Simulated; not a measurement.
# What Pb does to the states of a W surface

Pb on a (110) slab of W, 4 metal layers, one Pb atom per 2 × 2 cell. Computed with PBE (a plane-wave cutoff of 420 eV and 8 × 8 × 1 k-points). Curves are smoothed (Gaussian, σ = 0.15 eV).

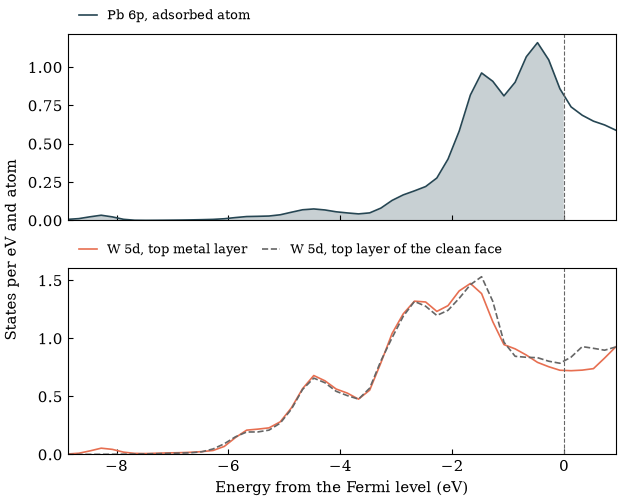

The filled Pb 6p states hold 2.3 electrons and peak at −0.5 eV. Counted from −8.9 eV up, the filled W 5d states of the top metal layer are centred at −2.5 eV, much as without Pb. The work function is 4.30 eV, against 4.85 eV for the clean face.

Spin–orbit coupling is left out. It splits the 6p states of Pb by over 1 eV, so the real states there look different.

Measured cost of the runs behind these results (PBE, cutoff 420 eV), all on 1 × NVIDIA GB200 with 8 threads of Arm Neoverse V2, shared host:

| run | formula | atoms | k-mesh | wall time |
| --- | --- | --- | --- | --- |
| relaxation of atoms and DOS | W | 4 | 18×18×1 | 5.1 s |
| SCF, states at listed k-points and DOS | PbW16 | 17 | 8×8×1 | 6.4 s |
